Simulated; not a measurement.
Input of the run:

```
crystal:
  lattice:
    - [-3.064566, 1.760667, -4.614306]
    - [3.047221, 1.764662, -4.601949]
    - [-0.012132, -3.166703, -4.477928]
  atoms:
    - { symbol: Co, position: [0.5493370348, 0.0513618036, 0.4553903081], spin: -2.25 }
    - { symbol: Co, position: [0.9530020287, 0.4542286945, 0.5471204648], spin: -2.25 }
    - { symbol: Co, position: [0.5202386579, 0.4553824098, 0.0124990348], spin: -2.25 }
    - { symbol: Co, position: [0.9534323984, 0.0219448356, 0.0148765503], spin: -2.25 }
    - { symbol: Co, position: [0.9528282297, 0.4543263478, 0.0467193325], spin: 2.25 }
    - { symbol: Co, position: [0.5487074512, 0.0522162821, 0.9512743009], spin: 2.25 }
    - { symbol: Co, position: [0.955407261, 0.0218890479, 0.5140280969], spin: 2.25 }
    - { symbol: Co, position: [0.5207931014, 0.4571061879, 0.5109625776], spin: 2.25 }
    - { symbol: O, position: [0.1137801002, 0.6155348211, 0.1347027874], spin: -0.15 }
    - { symbol: O, position: [0.1740629022, 0.0984696883, 0.6163837247], spin: -0.15 }
    - { symbol: O, position: [0.5978413009, 0.6755192722, 0.6146424674], spin: -0.15 }
    - { symbol: O, position: [0.1144368304, 0.6152099909, 0.6345353023], spin: 0.15 }
    - { symbol: O, position: [0.5981807952, 0.6760398454, 0.1136408785], spin: 0.15 }
    - { symbol: O, position: [0.1739362564, 0.0985623624, 0.1157171065], spin: 0.15 }
basis:
  ecutwfc: 420
kpoints:
  mp_grid: { grid: [4, 5, 5] }
hamiltonian:
  xc: pbe
scf:
  occupations: { method: gaussian, width: 0.1 }
  lower_state_search: "off"
  n_extra_bands: 17
output:
  forces: true
  stress: true
  eigenvalues: true
  populations: true
  dos:
    method: { smearing: { sigma: 0.1, scheme: gaussian } }
    projected: true
    de: 0.02
magnetization:
  spin_polarized: true
```

Run as:
```bash
dft run input.yaml --threads 4 --pin off --max-ram 9216MiB --backend cpu --events-out ev --progress --plain --runs-dir out
```

What does the calculation give for the electronic structure?

It is a metal. The density of states at the Fermi level isn't well fixed here: it changes fast, and within 0.3 eV it runs from 5.8 to 21 per eV and cell. Over the range shown, the centre of the Co 3d weight lies 1.4 eV below the Fermi level, and about 75 % of the shell is filled. The tallest peak in the window is at −0.6 eV; by projected weight it is Co 3d almost alone.

The k mesh is coarse for this system.

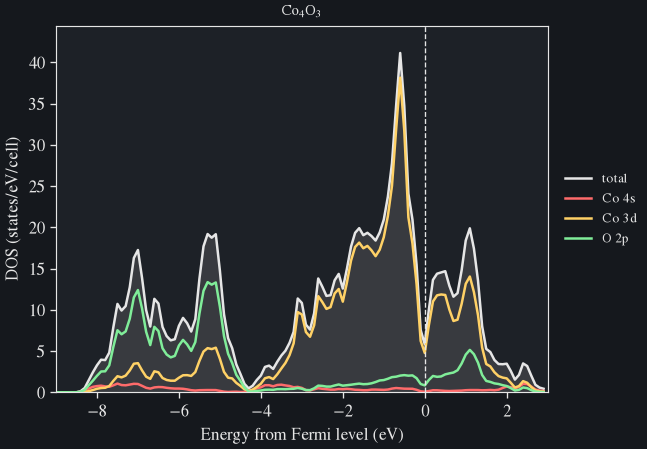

Density of states. Energies are counted from the Fermi level. The partial curves are projected on Löwdin-orthogonalised atomic shells.

Time and hardware: the PBE single point behind this (14 atoms in its input) needed 2.9 min (wall time) on 4 threads of Intel Xeon Platinum 8259CL (Skylake/Cascade Lake), with a peak memory of 1.3 GiB. The host was shared, so the time is rough. The program was a development build.
